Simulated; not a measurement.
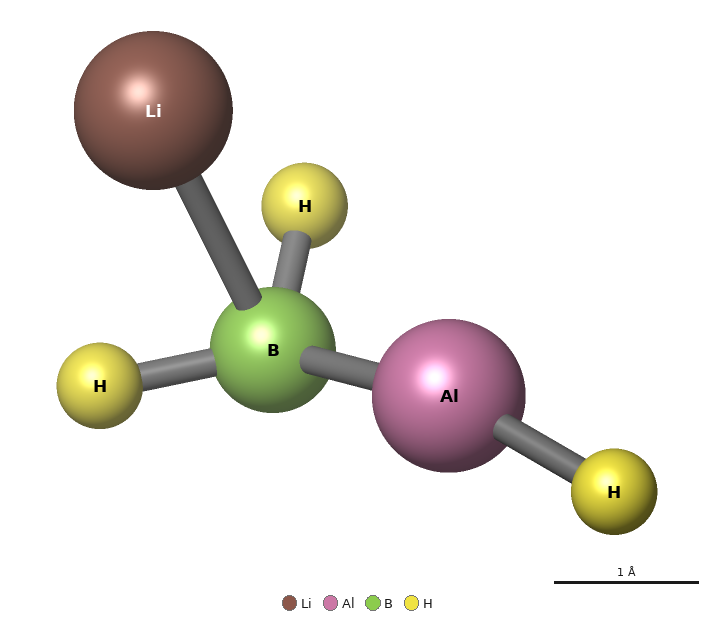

The structure as it stands in the input.

Input file:

```yaml
crystal:
  periodic: [false, false, false]
  atoms:
    - {symbol: Li, position_ang: [-0.210951, -0.627833, -1.759711]}
    - {symbol: Al, position_ang: [-0.058671, -0.648471, 1.134419]}
    - {symbol: B, position_ang: [0.132371, 0.777998, -0.212939]}
    - {symbol: H, position_ang: [-0.118269, -1.386543, 2.560948]}
    - {symbol: H, position_ang: [-0.899555, 1.132287, -0.805904]}
    - {symbol: H, position_ang: [1.155075, 0.752562, -0.916812]}
basis:
  gaussian: {orbitals: def2-TZVP}
hamiltonian: {xc: pbe0, dispersion: d4}
relax: {f_tol: 0.005, max_steps: 200}
```

Command:

```sh
dft run in.yaml --threads 2 --pin off --events-out ev --progress --plain --max-ram 4352MiB
```

Output (its end):

```
mean field -7520.58449062 eV, -276.3763823949 hartree, gradient 1.4e-5 eV, S^2 0.000000; 1 other end points of the search recorded, 0 dependent functions left out
the calculation of the forces begins
reference -7520.58452988 eV, -276.3763838377 hartree; 12, 12 occupied and 88, 88 virtual orbitals, 709 factors
Total energy: -7520.65580337 eV, -276.3790030903 hartree
Atom 0 at    -0.219470    -0.676879    -1.749693 Å, force     0.000073     0.000224     0.000736 eV/Å
Atom 1 at    -0.056561    -0.634700     1.127478 Å, force    -0.000205    -0.002568     0.002545 eV/Å
Atom 2 at     0.130530     0.770812    -0.221852 Å, force    -0.000158     0.000439    -0.002992 eV/Å
Atom 3 at    -0.119693    -1.385301     2.528876 Å, force    -0.000006     0.000382    -0.000429 eV/Å
Atom 4 at    -0.880287     1.150271    -0.787780 Å, force    -0.000013     0.000819     0.000060 eV/Å
Atom 5 at     1.145481     0.775797    -0.897028 Å, force     0.000309     0.000703     0.000080 eV/Å
Dipole moment:    -0.146383    -0.544135    -0.849002 e Å
```

Cost: the PBE0-D4/def2-TZVP run behind this (6 atoms in its input) took 13 s on 2 threads of Intel Xeon Platinum 8175M. The host was shared, and the program was a development build.
